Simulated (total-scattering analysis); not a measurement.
# Liquid P: a peak for each shell of neighbours

Liquid P at 900 K, in a periodic box of 64 atoms; ab initio molecular dynamics, DFT, PBE, plane waves, PAW, Langevin thermostat, no spin, fixed volume, run in the unnamed code. The density is 1.56 g/cm³. All curves are averages over 0.8 ps. That is long enough for bond lengths and angles, too short for slow changes of the network. How it was made: a classical melt of Si with the elements renamed and the cell rescaled, rescaled to the set density and run at 1170 K first.

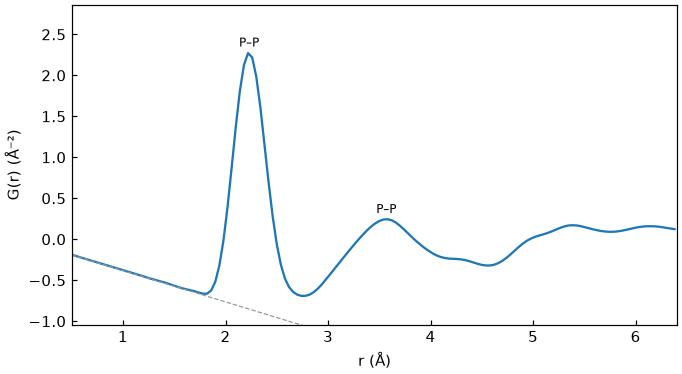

The first peak marks the nearest neighbours, whose g(r) is highest at 2.22 Å; up to the first minimum of g(r), at 2.74 Å, there are 2.9 of them. g(r) is still 0.3 there, so the count depends on where the shell is taken to end. Further peaks are lower, because the order fades with distance. The dashed line is −4πρ₀r, with 0.0304 atoms per Å³; G(r) runs along it at small r, where there are no pairs. The curve includes the broadening of a measurement up to Q = 20 Å⁻¹ with a Lorch window.

Unless a measurement is named, the values are calculated.

Run time: 1.6 h on 4 threads of Arm Neoverse V1, shared host (unnamed code, dynamics stopped short of 559 steps, PBE, P, 64 atoms, k-mesh 1×1×1, cutoff 420 eV).
